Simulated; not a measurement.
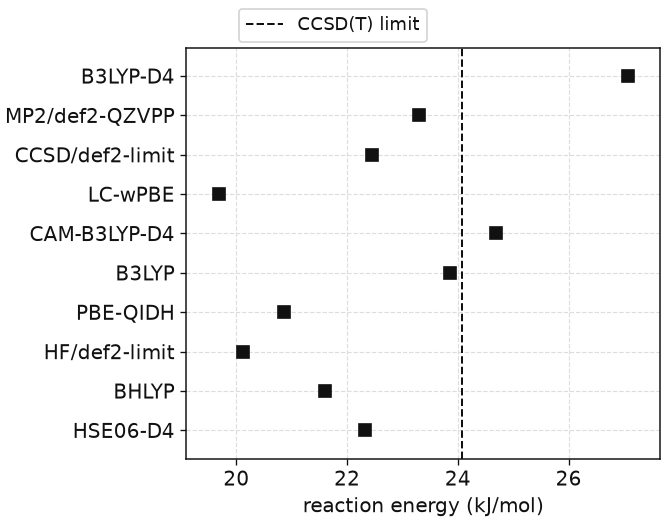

Electronic reaction energy of C₂H₈InNO (C[O][In]([CH3])[NH2]) + NH₃ (N) → CH₇InN₂ ([CH3][In]([NH2])[NH2]) + CH₄O (CO) (SMILES in brackets) at several levels (functionals in def2-TZVPP unless a basis is named), isolated molecules at PBE0-D4 triple-zeta geometries, minima by their frequencies, no zero-point or thermal terms. The line is frozen-core CCSD(T) at the basis limit (MP2 extrapolated from triple and quadruple zeta, plus CCSD(T) less MP2 in a smaller set). PBE-QIDH holds a correlation term that converges slowly with the basis, so part of the distance to the limit is basis error. No dispersion term is added to LC-wPBE, B3LYP, PBE-QIDH and BHLYP. The distance of MP2/def2-QZVPP to the limit includes basis error. Core potentials past Kr.

Q: What range do the values span, the line included?

A: From 19.7 kJ/mol (LC-wPBE) to 27.1 kJ/mol (B3LYP-D4).

Q: Give the values.

A:
```csv
level,kJ/mol,less CCSD(T) limit
B3LYP-D4,27.1,3.0
MP2/def2-QZVPP,23.3,−0.8
CCSD/def2-limit,22.4,−1.6
LC-wPBE,19.7,−4.4
CAM-B3LYP-D4,24.7,0.6
B3LYP,23.9,−0.2
PBE-QIDH,20.9,−3.2
HF/def2-limit,20.1,−3.9
BHLYP,21.6,−2.5
HSE06-D4,22.3,−1.8
CCSD(T) limit,24.1,0.0
```

Note: outer-core shells are correlated without core-valence functions, which makes the correlated values less sure; spin-orbit coupling is left out, and with In it can shift these values; one conformer of each flexible molecule.
